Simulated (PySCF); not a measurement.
## Electronic structure of C₆H₁₁ClSi in real space

```yaml
atoms:
  - { symbol: C, position_ang: [-2.0099, 1.6065, -0.3436] }
  - { symbol: C, position_ang: [-1.0848, 0.7672, 0.1030] }
  - { symbol: C, position_ang: [0.2156, 1.2578, 0.6747] }
  - { symbol: C, position_ang: [1.4262, 0.6466, -0.0372] }
  - { symbol: C, position_ang: [1.5846, -0.8522, 0.2086] }
  - { symbol: C, position_ang: [0.5081, -1.6792, -0.4929] }
  - { symbol: Si, position_ang: [-1.2239, -1.1117, 0.0469] }
  - { symbol: Cl, position_ang: [-2.6302, -1.7163, -1.2781] }
  - { symbol: H, position_ang: [-2.9382, 1.2566, -0.7630] }
  - { symbol: H, position_ang: [-1.8777, 2.6779, -0.3078] }
  - { symbol: H, position_ang: [0.2655, 2.3471, 0.6009] }
  - { symbol: H, position_ang: [0.2608, 0.9915, 1.7346] }
  - { symbol: H, position_ang: [1.3384, 0.8284, -1.1110] }
  - { symbol: H, position_ang: [2.3260, 1.1578, 0.3137] }
  - { symbol: H, position_ang: [1.5506, -1.0452, 1.2834] }
  - { symbol: H, position_ang: [2.5695, -1.1649, -0.1491] }
  - { symbol: H, position_ang: [0.6680, -2.7369, -0.2786] }
  - { symbol: H, position_ang: [0.6217, -1.5625, -1.5733] }
  - { symbol: H, position_ang: [-1.5802, -1.6591, 1.3614] }
```

Geometry: GFN2-xTB.

Computed with PySCF 2.14.0, PBE0/pcSseg-1, SCF density, gas phase, non-relativistic.

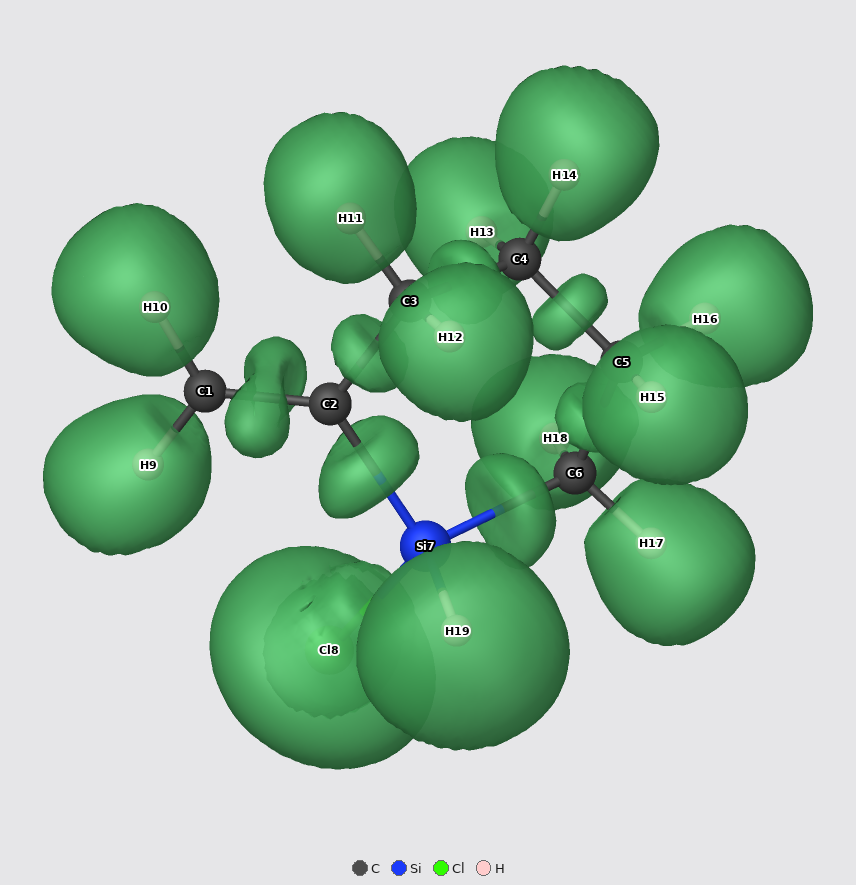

Figure 1. Isosurface of the ELF at 0.8 (green), seen at a tilt. Core shells and regions of very low density are left out.

Question: What do the ELF domains correspond to?

Answer: The surface consists of five regions between bonded C–C atoms (shared pairs), two regions between bonded C–Si atoms (shared pairs), eleven regions around hydrogen nuclei and one region on Cl in which the atom's valence shell and bonds are merged. Along the contacts the grid gives the following. C–C (1.33 Å): the ELF peaks at about 0.90 between the atoms (a multiple bond). C–Si (1.88 Å): the ELF peaks at about 0.95 between the atoms, as expected for a shared electron pair.

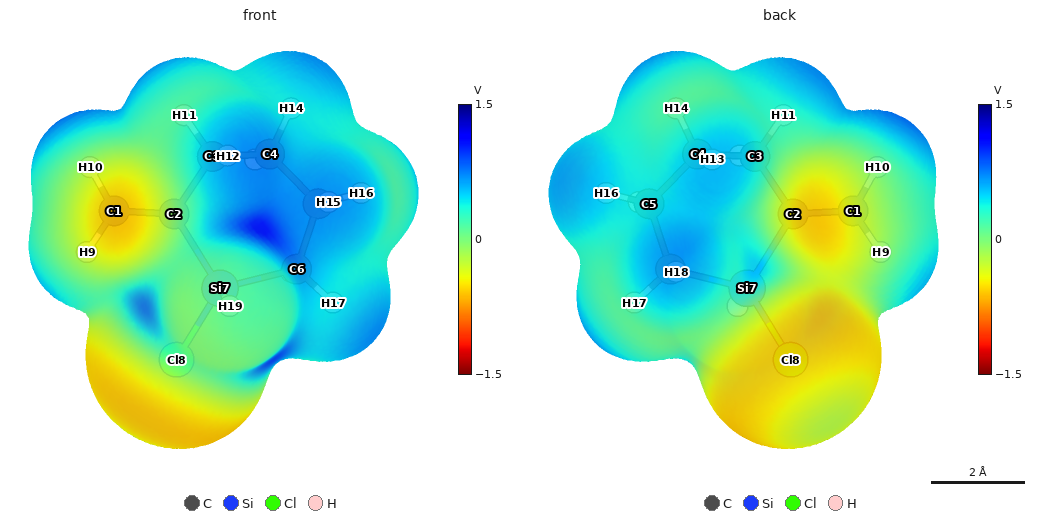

Figure 2. The molecular electrostatic potential painted on the density surface at 0.002 e/bohr³, seen from the front and from behind; red is negative and blue positive.

Question: Which sites attract a positive test charge, and which a negative one?

Answer: A positive charge is drawn to the negative regions and a negative charge to the positive ones. The most negative region (about −0.6 V, or −14 kcal/mol for a unit charge) lies over C1, C2 and Cl8, the most positive (about +1.0 V, or +23 kcal/mol for a unit charge) over Si7.

Question: How polar is the molecule by this calculation?

Answer: Its dipole moment is 2.19 D.

Timing: the PBE0/pcSseg-1 NMR shielding run behind this (19 atoms in its input) needed 86 s of wall time on one thread of Arm Neoverse N1, with a peak memory of 0.93 GiB. The host was shared with other jobs, which can slow a run.
